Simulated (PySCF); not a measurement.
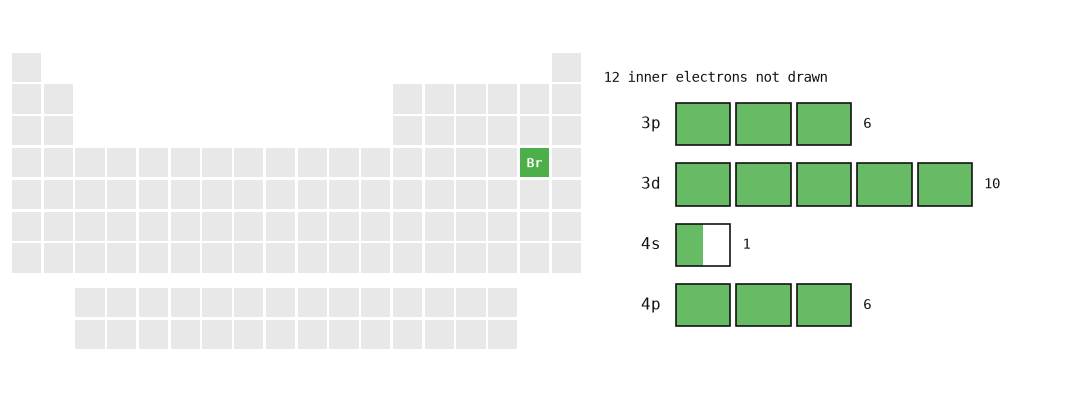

Figure 1. Left, the place of bromine in the periodic table; right, the outer shells of the nominal configuration: a box for each of the 2l + 1 orbitals, shaded by the share of the shell that is filled, with the electron count at the right.

Run report: Br, atomic calculation

- system: Br, configuration 1s2 2s2 2p6 3s2 3p6 3d10 4s1 4p6, multiplicity 2.
- method: unrestricted PBE0, ANO-RCC-VTZP, spin-free X2C-1e, Gaussian nucleus (PySCF)

### Input
```python
from pyscf import gto, scf, dft, mp, cc
import basis_set_exchange as bse
mol = gto.M(atom="Br 0 0 0", charge=0, spin=1, symmetry="D2h",
            basis=gto.basis.parse(bse.get_basis("ANO-RCC-VTZP", elements=["Br"], fmt="nwchem")),
            nucmod="G")
mf = dft.UKS(mol, xc="PBE0").sfx2c1e()
mf.irrep_nelec = {'Ag': (6, 5), 'B1g': (1, 1), 'B2g': (1, 1), 'B3g': (1, 1), 'B1u': (3, 3), 'B2u': (3, 3), 'B3u': (3, 3)}
mf.kernel()
```

The script is an equivalent of what the driver set up; the driver started from orbitals of its own, so the log can be shorter than this script's would be, and it computed the properties (radii, ⟨L²⟩, response) afterwards. It held the occupations shell by shell, which the script's counts by irreducible representation don't always enforce.

Hardware: 1 CPU thread, shared host.

### Log (extracts)
```
damping factor = 0
level_shift factor = 0
DIIS = <class 'pyscf.scf.diis.CDIIS'>
diis_start_cycle = 1
diis_space = 10
diis_damp = 0
SCF conv_tol = 1e-09
SCF conv_tol_grad = None
number electrons alpha = 18  beta = 17
XC functionals = PBE0
    C. Adamo and V. Barone.,  J. Chem. Phys. 110, 6158 (1999)
    M. Ernzerhof and G. E. Scuseria.,  J. Chem. Phys. 110, 5029 (1999)
cycle= 1 E= -2605.44675549144  delta_E= -0.00775  |g|= 0.0415  |ddm|= 0.12
cycle= 2 E= -2605.44725443001  delta_E= -0.000499  |g|= 0.0113  |ddm|= 0.0342
cycle= 3 E= -2605.44729240547  delta_E= -3.8e-05  |g|= 0.00118  |ddm|= 0.00772
cycle= 4 E= -2605.4472946396  delta_E= -2.23e-06  |g|= 4.92e-05  |ddm|= 0.0031
cycle= 5 E= -2605.44729464024  delta_E= -6.37e-10  |g|= 3.14e-05  |ddm|= 6.33e-05
converged SCF energy = -2605.44729464024  <S^2> = 0.75620872  2S+1 = 2.0061991
```

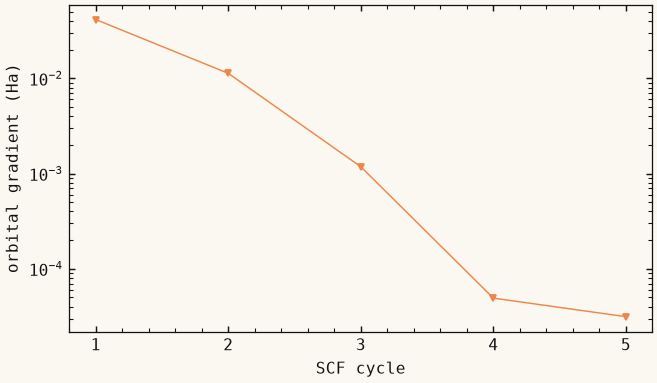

Figure 2. Convergence: orbital gradient against the SCF cycle. The residual falls at every step. It goes from 0.042 to 3.1×10⁻⁵ in 5 steps.

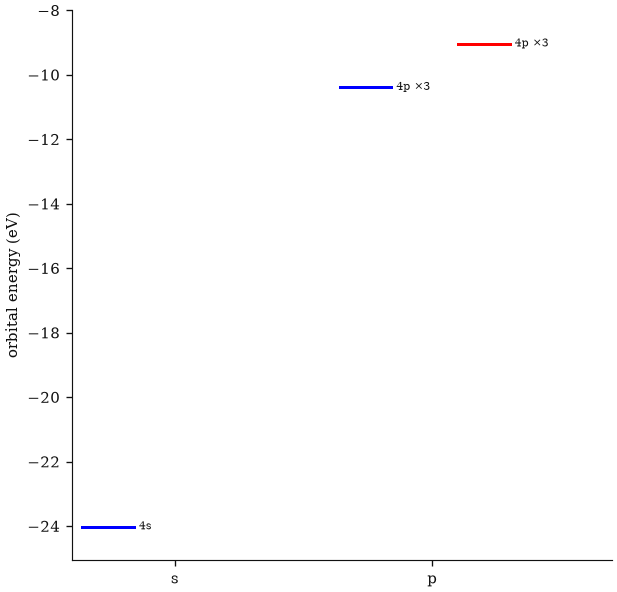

Figure 3. Orbital energies of the mean field, from the top down to −24.0 eV, by angular momentum, α spin at the left of each column and β at the right; ×n counts the orbitals under one label. Empty levels that the record names by l alone aren't drawn. The highest filled orbital is 4p β at −9.04 eV, the lowest empty one s β at −19.5 eV.

### Results in brief

- outcome: converged
- total energy: −2605.4473 hartree
- ⟨S²⟩: 0.756
- SCF iterations: 5
- CPU time: 4.8 s (integrals apart)

### Notes

The driver held the occupations shell by shell, and empty s levels lie below the filled 4p. This is not the ground configuration of the species. To bear in mind: unstable response matrix: no polarizability.
